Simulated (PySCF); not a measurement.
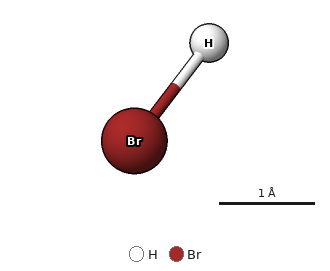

The input geometry (ball-and-stick view, seen at an oblique angle). Bond lengths as drawn: Br–H 1.49 Å.

# Geometry relaxation of HBr

System: HBr.
Method: RKS PBE0-D4/def2-TZVP, density fitting (PySCF 2.14.0).

The program's output:
```
relax step 1: E = -70054.529018 eV, largest force component 1.2717 eV/A
relax step 2: E = -70054.519006 eV, largest force component 1.7328 eV/A
relax step 3: E = -70054.578169 eV, largest force component 0.2308 eV/A
relax step 4: E = -70054.579522 eV, largest force component 0.0363 eV/A
relax step 5: E = -70054.579555 eV, largest force component 0.0010 eV/A
```

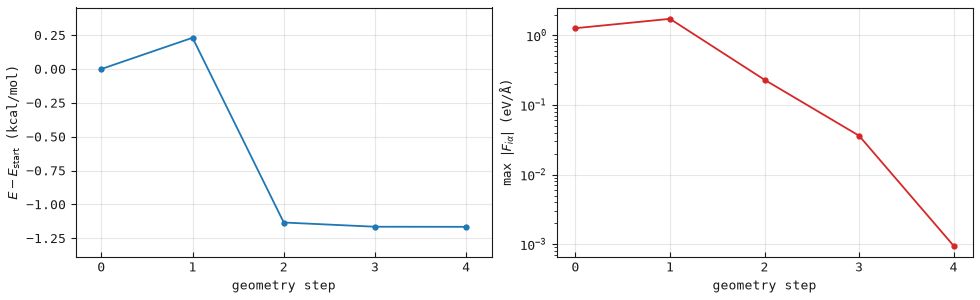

Progress of the relaxation, step by step (the first geometry is step 0 here and step 1 in the log).

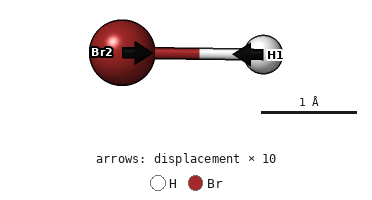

The starting structure with the displacements as black arrows, magnified 10 times (ball-and-stick view, seen at a tilt). The two geometries are laid on each other by the best rigid fit. The largest moves after the best rigid fit, 0.033 Å, are those of H1 and Br2. By element the largest moves are H 0.033 Å, Br 0.033 Å. Distances before and after: H1–Br2 1.486 → 1.421 Å. Over 4 geometry steps the energy falls by 1.17 kcal/mol. The largest force component goes from 1.3 to 0.00095 eV/Å. (Atoms are counted from 1 in the order of the input.)

```
Total energy -70054.579555 eV, <S^2> 0.0000
```

Trajectory as extended XYZ (Å, eV, eV/Å), 5 frames, from step=1 to step=5:
```
2
Properties=species:S:1:pos:R:3:forces:R:3 step=1 energy=-70054.52902
H     1.1688   -1.3378    0.3514    1.2717  -0.4526  -0.5427
Br    2.4680   -1.8002   -0.2031   -1.2717   0.4526   0.5427
2
Properties=species:S:1:pos:R:3:forces:R:3 step=2 energy=-70054.51901
H     1.2258   -1.3581    0.3271   -1.7328   0.6167   0.7395
Br    2.4111   -1.7800   -0.1788    1.7328  -0.6168  -0.7394
2
Properties=species:S:1:pos:R:3:forces:R:3 step=3 energy=-70054.57817
H     1.1931   -1.3465    0.3411    0.2308  -0.0822  -0.0985
Br    2.4439   -1.7917   -0.1927   -0.2308   0.0821   0.0985
2
Properties=species:S:1:pos:R:3:forces:R:3 step=4 energy=-70054.57952
H     1.1969   -1.3480    0.3395    0.0363  -0.0129  -0.0155
Br    2.4400   -1.7905   -0.1910   -0.0363   0.0129   0.0155
2
Properties=species:S:1:pos:R:3:forces:R:3 step=5 energy=-70054.57956
H     1.1977   -1.3484    0.3393   -0.0009   0.0003   0.0004
Br    2.4394   -1.7904   -0.1905    0.0010  -0.0004  -0.0004
```

The run was set up as follows.

The input:
```python
import json, numpy as np
from pyscf import gto, scf, dft, mp, cc
EV, BOHR = 27.211386245988, 0.529177210903
mol = gto.M(atom="""
H 1.168849 -1.337824 0.351381
Br 2.468047 -1.800247 -0.203080
""", basis="def2-tzvp", charge=0, spin=0, max_memory=8670, verbose=0)
def mean_field(mol, dm=None):
    mf = dft.RKS(mol, xc="pbe0").density_fit()
    mf.conv_tol = 1e-9; mf.grids.level = 4
    mf.kernel(dm0=dm)
    if not mf.converged: mf = mf.newton().run(mf.mo_coeff, mf.mo_occ)
    assert mf.converged
    return mf
def d4(mol):
    from pyscf.dispersion.dftd4 import DFTD4Dispersion
    real = gto.M(atom=[(mol.atom_pure_symbol(i), mol.atom_coord(i)) for i in range(2)], unit='B', charge=mol.charge, spin=None, basis='def2-svp', verbose=0)
    r = DFTD4Dispersion(real, xc="pbe0", atm=True).get_dispersion(grad=True); return r["energy"], r["gradient"]
def energy_and_gradient(mol, dm=None):
    mf = mean_field(mol, dm); e, g = d4(mol)
    return mf, (mf.e_tot + e) * EV, (mf.nuc_grad_method().kernel()[:2] + g) * EV / BOHR
out = {}
# rational-function steps on a BFGS-updated Hessian; the first Hessian (eV/A^2) comes from GFN2-xTB
H = np.load("h0.npy"); x = mol.atom_coords(unit="A").ravel(); dm = old = None; trust = 0.2; steps = []
for it in range(90):
    mol.set_geom_(x.reshape(-1, 3), unit="A"); mf, e, g = energy_and_gradient(mol, dm); g = g.ravel(); dm = mf.make_rdm1()
    print(f"relax step {it + 1}: E = {e:.6f} eV, largest force component {abs(g).max():.4f} eV/A", flush=True); steps.append([e, x.reshape(-1, 3).tolist(), (-g).reshape(-1, 3).tolist()])
    if abs(g).max() < 0.008: out['converged'] = True; break
    if old is not None:
        s, z = x - old[0], g - old[1]
        if s @ z > 1e-8: H = H + np.outer(z, z) / (s @ z) - np.outer(H @ s, H @ s) / (s @ H @ s)
        trust = max(0.03, trust / 2) if e > old[2] + 1e-4 else min(0.35, trust * 1.3)
    w, V = np.linalg.eigh(H); w = np.maximum(abs(w), 0.08); f = V.T @ g; M = np.diag(np.append(w, 0.0)); M[-1, :-1] = M[:-1, -1] = f
    dx = V @ (-f / (w - np.linalg.eigvalsh(M)[0])); big = np.linalg.norm(dx.reshape(-1, 3), axis=1).max(); dx *= min(1, trust / big)
    old = (x, g, e); x = x + dx
out.update(energy=e, forces=steps[-1][2], positions=steps[-1][1], steps=steps)
out['s2'] = mf.spin_square()[0]; out['nelec'] = mol.nelec
print(f"Total energy {out['energy']:.6f} eV, <S^2> {out['s2']:.4f}")
json.dump(out, open("out.json", "w"), default=float)
```

Launched with:
```bash
OMP_NUM_THREADS=4 python run.py
```

Results in brief:

```csv
quantity,value
outcome,converged
total energy,−70054.5796 eV
largest force (length of the vector) at the end,0.001 eV/Å
hardware,"4 threads of Intel Xeon @ 2.50GHz, 180 GiB of memory available, shared host"
wall time,11 s (CPU time 34 s)
peak memory,0.42 GiB
```
